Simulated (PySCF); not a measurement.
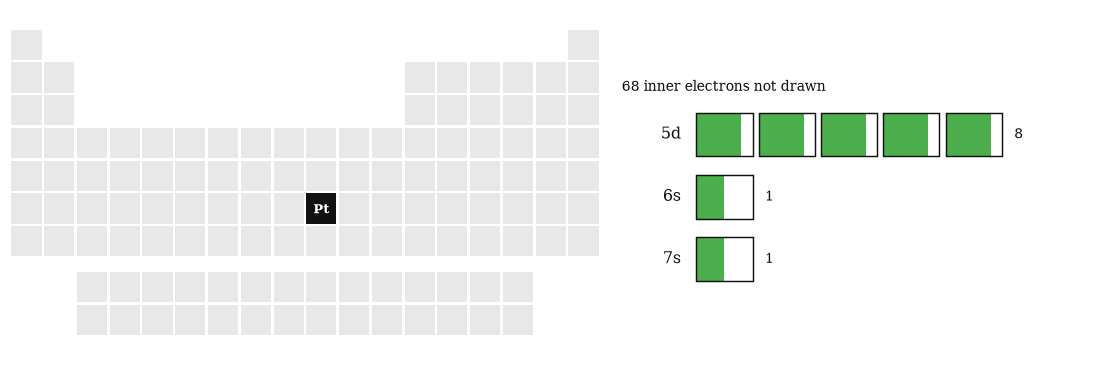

**Figure 1.** Left, the place of platinum in the periodic table; right, the outer shells of the nominal configuration: a box for each of the 2l + 1 orbitals, shaded by the share of the shell that is filled, with the electron count at the right.

**Atomic calculation for Pt**

Pt, configuration 1s2 2s2 2p6 3s2 3p6 3d10 4s2 4p6 4d10 4f14 5s2 5p6 5d8 6s1 7s1, multiplicity 5. Computed at this level: unrestricted PBE0, x2c-TZVPPall plus 1 even-tempered diffuse shell per l, spin-free X2C-1e, Gaussian nucleus (PySCF).

The input:
```python
from pyscf import gto, scf, dft, mp, cc
import basis_set_exchange as bse
mol = gto.M(atom="Pt 0 0 0", charge=0, spin=4, symmetry="D2h",
            basis=gto.basis.parse(bse.get_basis("x2c-TZVPPall", elements=["Pt"], fmt="nwchem", augment_diffuse=1)),
            nucmod="G")
mf = dft.UKS(mol, xc="PBE0").sfx2c1e()
mf.irrep_nelec = {'Ag': (13, 9), 'B1g': (3, 3), 'B2g': (3, 3), 'B3g': (3, 3), 'Au': (1, 1), 'B1u': (6, 6), 'B2u': (6, 6), 'B3u': (6, 6)}
mf.kernel()
```

The script is an equivalent of what the driver set up; the driver started from orbitals of its own, so the log can be shorter than this script's would be, and it computed the properties (radii, ⟨L²⟩, response) afterwards. It held the occupations shell by shell, which the script's counts by irreducible representation don't always enforce.

Output (extracts):
```
damping factor = 0
level_shift factor = 0
DIIS = <class 'pyscf.scf.diis.CDIIS'>
diis_start_cycle = 1
diis_space = 10
diis_damp = 0
SCF conv_tol = 1e-09
SCF conv_tol_grad = None
number electrons alpha = 41  beta = 37
XC functionals = PBE0
    C. Adamo and V. Barone.,  J. Chem. Phys. 110, 6158 (1999)
    M. Ernzerhof and G. E. Scuseria.,  J. Chem. Phys. 110, 5029 (1999)
cycle= 1 E= -18415.2997604967  delta_E= -0.0186  |g|= 0.167  |ddm|= 0.459
cycle= 2 E= -18415.2994775381  delta_E= 0.000283  |g|= 0.156  |ddm|= 0.196
cycle= 3 E= -18415.3015230049  delta_E= -0.00205  |g|= 0.0129  |ddm|= 0.0804
cycle= 4 E= -18415.3015539643  delta_E= -3.1e-05  |g|= 0.000561  |ddm|= 0.0197
cycle= 5 E= -18415.3015541958  delta_E= -2.32e-07  |g|= 5.69e-05  |ddm|= 0.00633
cycle= 6 E= -18415.301554205  delta_E= -9.18e-09  |g|= 8.91e-06  |ddm|= 0.00172
cycle= 7 E= -18415.3015542055  delta_E= -4.4e-10  |g|= 5.19e-07  |ddm|= 0.000442
converged SCF energy = -18415.3015542055  <S^2> = 6.0010283  2S+1 = 5.0004113
```

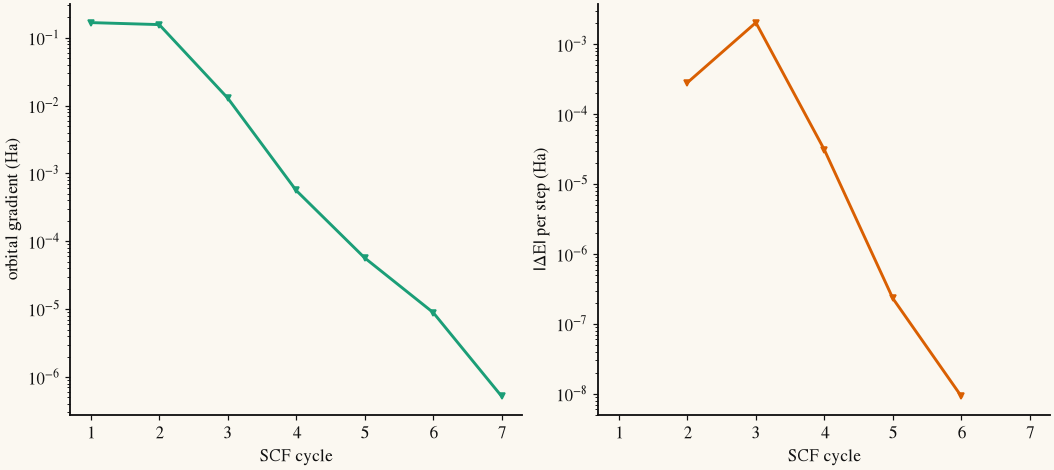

**Figure 2.** Convergence: orbital gradient and change of the energy from step to step (the smallest changes aren't drawn) against the SCF cycle. The residual falls almost steadily, with no more than small rises or pauses. It goes from 0.17 to 5.2×10⁻⁷ in 7 steps.

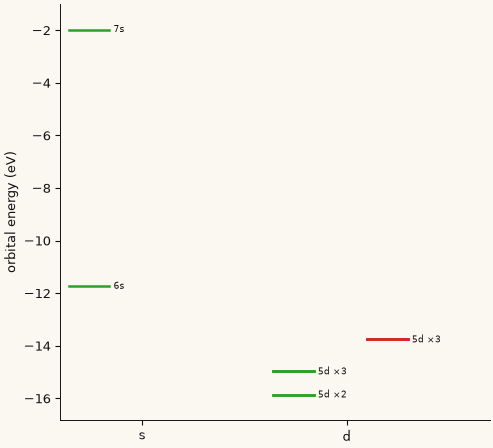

**Figure 3.** Orbital energies of the mean field, from the top down to −15.9 eV, by angular momentum, α spin at the left of each column and β at the right; ×n counts the orbitals under one label. Empty levels that the record names by l alone aren't drawn. The highest filled orbital is 7s α at −1.97 eV, the lowest empty one d β at −9.37 eV.

Results in brief:

```tsv
quantity	value
outcome	converged
total energy	−18415.3016 hartree
⟨S²⟩	6.001
⟨L²⟩	12.01
SCF iterations	7
hardware	1 CPU thread, shared host
CPU time	11 s (integrals apart)
```

Notes:

The driver held the occupations shell by shell, and empty p levels lie below the filled 7s. This is not the ground configuration of the species.
